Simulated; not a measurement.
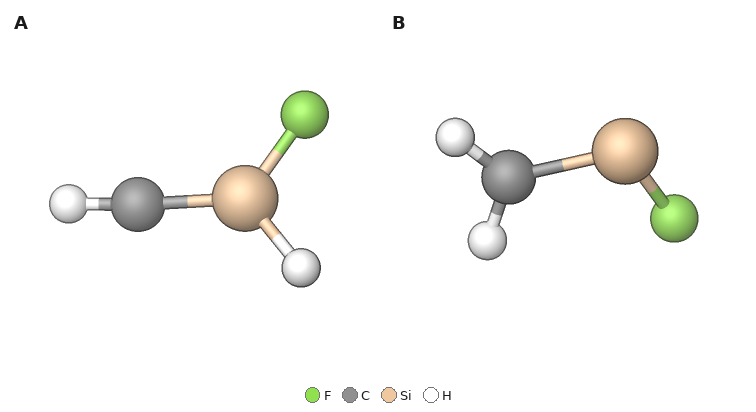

2 stationary structures of one formula. The species is neutral and a spin doublet. Geometries: PBE0-D4/def2-TZVP. Electronic energies: UHF-CCSD(T) (frozen core)/def2-TZVPP, without zero-point energy. No frequency run is at hand to confirm each as a minimum.

### Which structure is the most stable?

B is lowest (C1); A lies 1.001 eV above it (Cs).

The determinant isn't a pure spin state (⟨S²⟩ up to 1.00).

Cost: of two timed runs behind this (CCSD(T)/def2-TZVPP), the shorter took 54 s of wall time and the longer 62 s, on 2 threads of Arm Neoverse N1. Shared hosts; development build.
